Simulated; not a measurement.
# C2H3ClFGa (SMILES F[C]1(Cl)[CH2][GaH]1): what the fields show

```tsv
atom	x (Å)	y (Å)	z (Å)
F	1.1252	0.1951	1.7156
C	0.6382	-0.1668	0.5076
Cl	1.9831	-0.7139	-0.5506
C	-0.2193	0.8438	-0.2380
Ga	-0.9465	-0.9835	-0.2845
H	-0.8162	1.4209	0.4744
H	0.2256	1.4717	-1.0072
H	-1.8980	-2.1245	-0.6730
```

Geometry: PBE0-D4/def2-TZVP.

The calculation used an electronic-structure code, RKS PBE0-D4/def2-TZVPP.

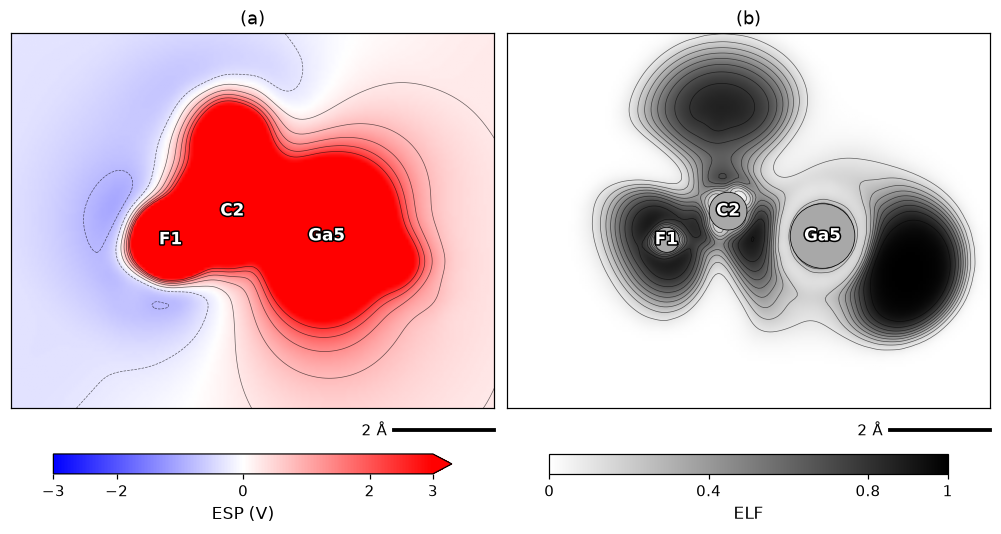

Figure 1. (a) electrostatic potential; (b) electron localisation function on the plane of atoms F1, C2 and Ga5. Grey discs cover the atomic cores in the ELF map.

Q: Interpret the plot.

A: The plane passes through F, C and Ga nuclei.
C–F (1.35 Å): the ELF peaks at about 0.85 between the atoms: a shared but strongly polarised pair.
C–Ga (1.95 Å): the ELF peaks at about 0.80 in the valence shell of C, 0.7 Å from its nucleus, and is about 0.35 at the midpoint.
The ELF also peaks beside F1 and Cl3, away from the bonds: lone-pair regions.
In this plane, outside the dense part of the molecule, the potential is most negative (−1.0 V) near F1.

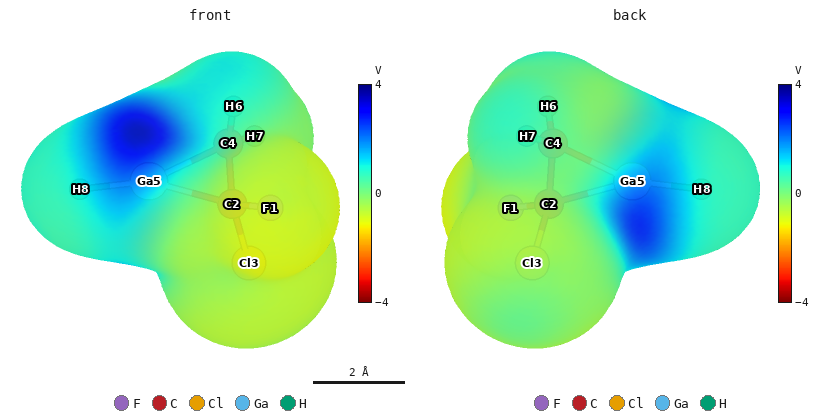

Figure 2. The electrostatic potential painted on the density surface at 0.002 e/bohr³, seen from the front and from behind; the colour scale runs from red (negative) to blue (positive).

Q: Where is the surface potential most negative and most positive?

A: The most negative region (about −1.0 V, or −23 kcal/mol for a unit charge) lies over F1, the most positive (about +3.3 V, or +76 kcal/mol for a unit charge) over Ga5. Cl3 shows a σ-hole: about +0.3 V at the tip opposite its bond, against about −0.3 V, or −7 kcal/mol for a unit charge on its flanks.

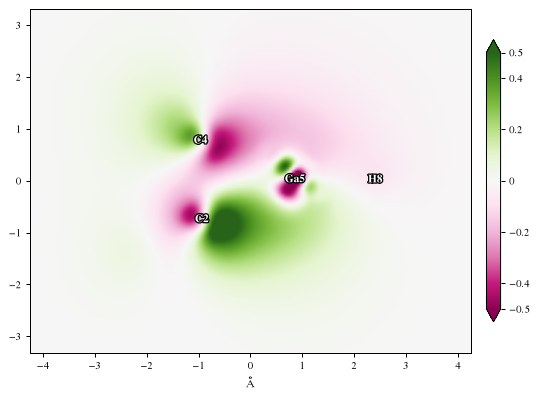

Figure 3. The HOMO on the plane of atoms C2, Ga5 and H8 (values in Å⁻³ᐟ²; the overall sign is arbitrary).

Q: Where does this orbital lie, and at what energy?

A: By Hirshfeld shares it lies mainly on Ga5 (about 30 %), C2 (about 25 %), C4 (about 15 %), Cl3 (about 15 %) and F1 (about 10 %). Its energy is −6.36 eV.

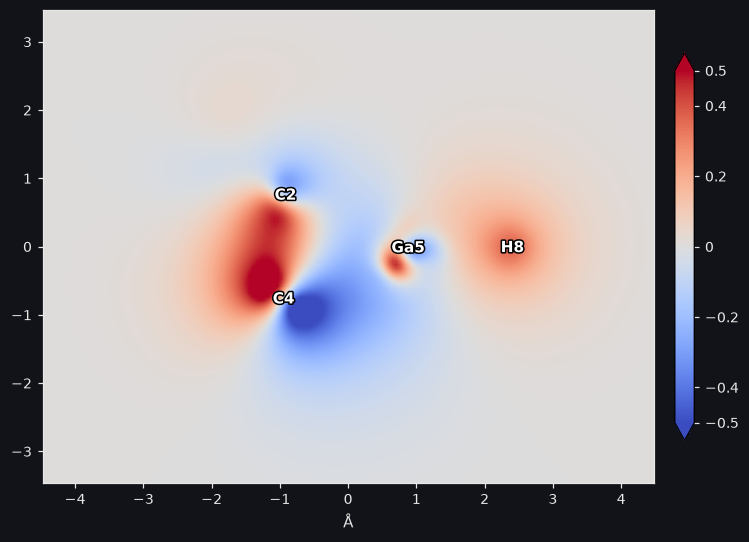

Figure 4. The HOMO−1 on the plane of atoms C2, Ga5 and C4 (values in Å⁻³ᐟ²; the overall sign is arbitrary).

Q: Where does this orbital lie, and at what energy?

A: Its weight (Hirshfeld) is mainly on C4 (about 35 %), Cl3 (about 20 %), Ga5 (about 15 %), C2 (about 10 %), F1 (about 10 %) and H8 (about 5 %). Its energy is −8.05 eV.

The PBE0-D4/def2-TZVPP single point behind this (8 atoms in its input) needed 1.8 s of wall time on 4 threads of Intel Xeon Platinum 8488C. The command was `dft run in.yaml --threads 4 --pin off --events-out ev --progress --plain --max-ram 10444MiB`. The host was shared, and the program was a development build.
